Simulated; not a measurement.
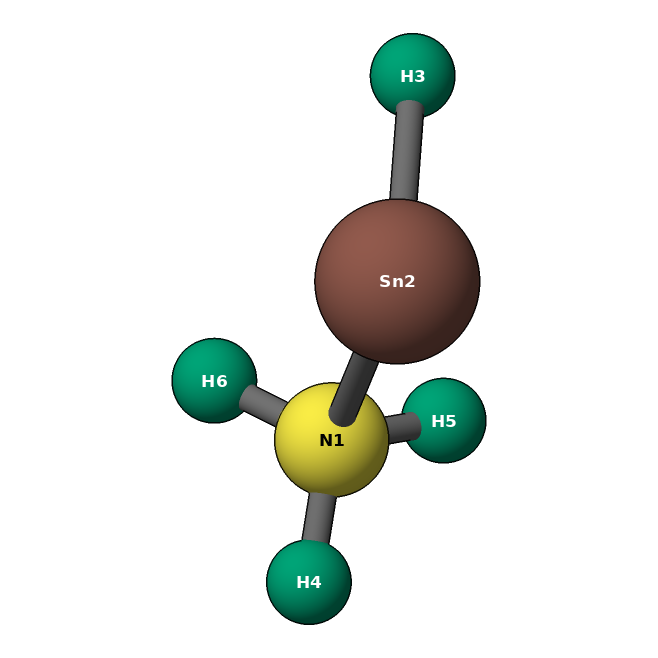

The questions are on Mulliken charges. The species is neutral and a spin doublet. Computed geometry: PBE0-D4/def2-TZVP optimisation. No frequency run is at hand to confirm it as a minimum. Properties computed with UKS PBE0-D4/def2-TZVP, core potentials on Sn.

Give the Mulliken charges atom by atom.

```
atom  value (e)
  N1      −0.65
 Sn2      −0.06
  H3      −0.14
  H4       0.28
  H5       0.29
  H6       0.29
```

Mulliken values depend strongly on the basis set and can even reverse the polarity of a bond.

The PBE0-D4/def2-TZVP run behind this (6 atoms in its input) took 14 s on 2 threads of Arm Neoverse V2. The host was shared, and the program was a development build.
